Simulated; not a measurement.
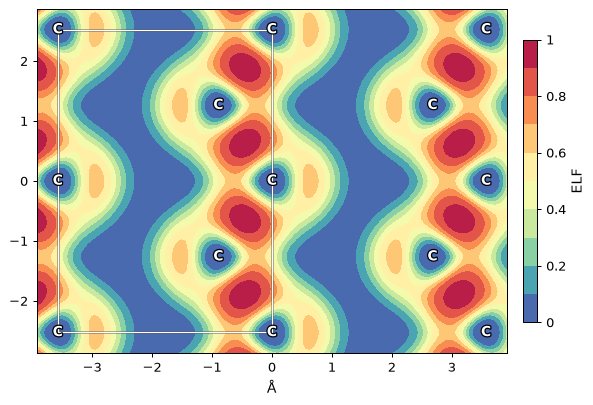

*C. ELF on the (110) plane of the conventional cell.*

Space group Fd-3m; a generated structure, not necessarily the stable one; PAW files of the earlier set (soft_1).

Method: DFT PBE, scalar-relativistic, plane waves, PAW.

Core electrons are frozen (PAW), and the valence fields are smoothed inside the atomic spheres.

**Describe what can be read from this map.**

Atoms in the plane: C.
C–C (1.55 Å): the ELF peaks at about 0.95 between the atoms, as expected for a covalent bond.

The PBE cell relaxation behind this (8 atoms in its input) took 1.2 s of wall time on 8 threads of Intel Xeon 6975P-C (Granite Rapids), with a peak memory of 0.43 GiB. The host was shared, and the program was a development build.
